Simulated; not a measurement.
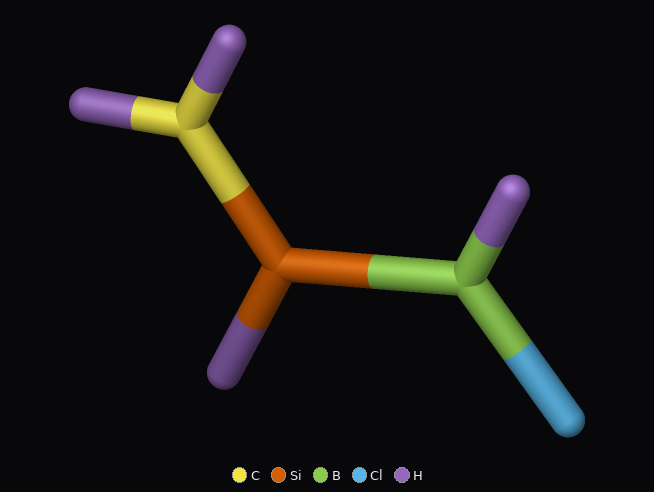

Computed geometry: PBE0-D4/def2-TZVP optimisation. No frequency run is at hand to confirm it as a minimum. Level of theory: RKS PBE0-D4/def2-TZVPP.

What does the calculation give?

The species is CH₄BClSi.
- HOMO energy (Kohn–Sham orbital): −6.88 eV
- LUMO energy (Kohn–Sham orbital): −2.84 eV
- HOMO–LUMO gap: 4.04 eV
- dispersion correction: −14.7 kJ/mol

A run of the PBE0-D4/def2-TZVPP calculation behind this (8 atoms in its input) needed 3.7 s on 2 threads of Arm Neoverse V2. The host was shared, and the program was a development build.
